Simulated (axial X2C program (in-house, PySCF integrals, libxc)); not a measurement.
**Relativistic diatomic calculation, with input and output: RhN**

- system: RhN, single determinant with Ω = 2.
- method: PBE0, two-component X2C with atomic mean-field Coulomb and Gaunt terms, Rh dyall-cv3z, N dyall-av3z (cores contracted) (axial X2C program (in-house, PySCF integrals, libxc))

### Input file
```
{"zs": [45, 7], "q": 0, "bas": ["dyall-cv3z", "dyall-av3z"], "levels": ["PBE0", "HF", "B3LYP"], "cc": true, "r0": 1.7, "thr": -2.0, "nmax": 90, "npts": 10, "nst": 2, "ntry": 6}
```

The line is the task of a batch: nuclear charges, charge, bases, the levels to run, a first guess of the distance and further settings. This report covers PBE0 with spin-orbit coupling. The log is that of the reference distance 1.616 Å, started from orbitals converged before.

Hardware: 1 thread of Arm Neoverse V1, 24 GiB of memory available, shared host.

Launched within a batch (the task file carries these settings):
```bash
python <driver script> task.json out
```

### Output
```
two-component X2C + atomic mean field  PBE0
basis functions 207  fitting functions 961  grid points 5073
iter        total energy     max residual
   1      -4836.073343999     6.77e-05
   2      -4836.073344027     4.80e-05
   3      -4836.073344047     7.19e-05
   4      -4836.073344055     1.52e-05
converged
one-electron -6868.66244973  Coulomb 2078.19100108  exact exchange -35.95978376  xc functional -110.36615465  nuclear repulsion 103.15026079  atomic mean-field constant -2.42621779
```

### The points of the curve

```tsv
R (Å)	E (hartree)	dipole (D; origin at the first atom, positive when the second is positive)	highest filled (eV)	lowest empty (eV)
1.519	−4836.064283	−2.01	−5.70	−3.22
1.567	−4836.071488	−2.32	−5.84	−3.32
1.616	−4836.073344	−2.61	−5.89	−3.41
1.673	−4836.070477	−2.90	−5.94	−3.50
1.729	−4836.063864	−3.13	−5.98	−3.56
```

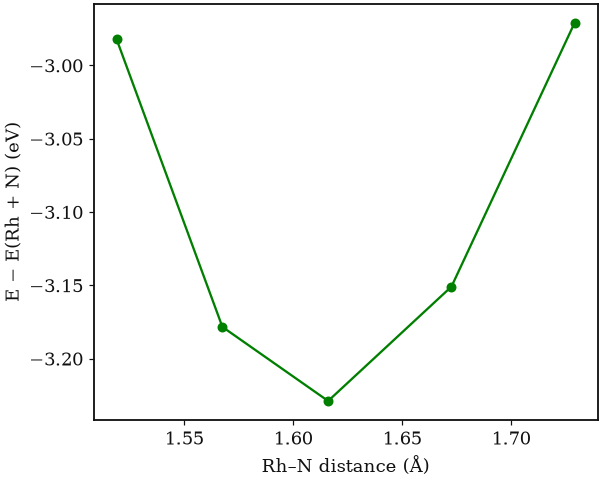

Figure 1. Energy at 5 bond lengths, for one set of occupations held fixed; the line joins the points. A polynomial of degree 3 through 5 points gives rₑ = 1.612 Å, ωₑ = 1022 cm⁻¹ and Bₑ = 0.5266 cm⁻¹. The minimum lies 3.23 eV below Rh + N, each computed as one determinant at the same level.

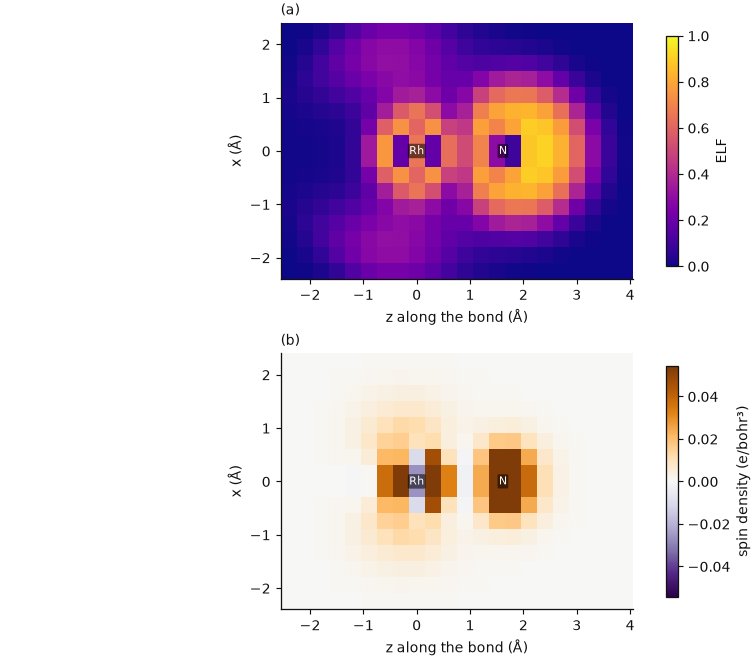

Figure 2. (a) electron localisation function; (b) spin density, in a plane that holds the axis, at 1.62 Å, on points 0.3 Å apart (one half computed, the other mirrored); the structure near the nuclei is finer than these points.

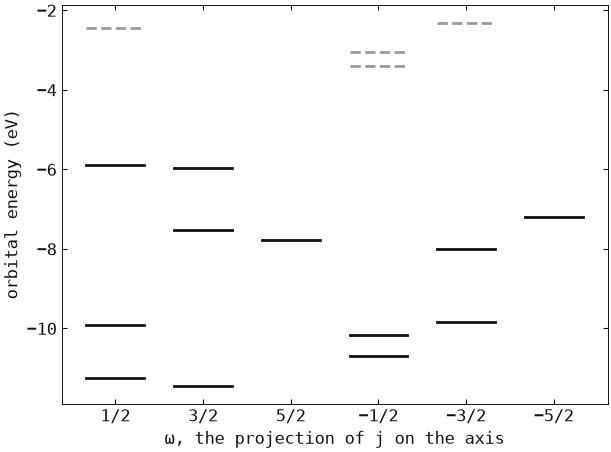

Figure 3. Orbital energies near the frontier at 1.62 Å, filled (solid) and empty (dashed). The highest filled spinor (1/2; 43 % Rh s, 29 % N p) lies at −5.89 eV, the lowest empty one (−1/2; 39 % N p, 37 % Rh d) at −3.41 eV.

### Key numbers

- outcome: converged
- bond length rₑ: 1.612 Å
- ωₑ: 1022 cm⁻¹
- energy at the minimum: −4836.07335 hartree
- depth below the fragments: 3.23 eV
- wall time: 21 s
- peak memory: 0.9 GiB

### Notes

Caveats: 5 of the 10 points asked for were kept.
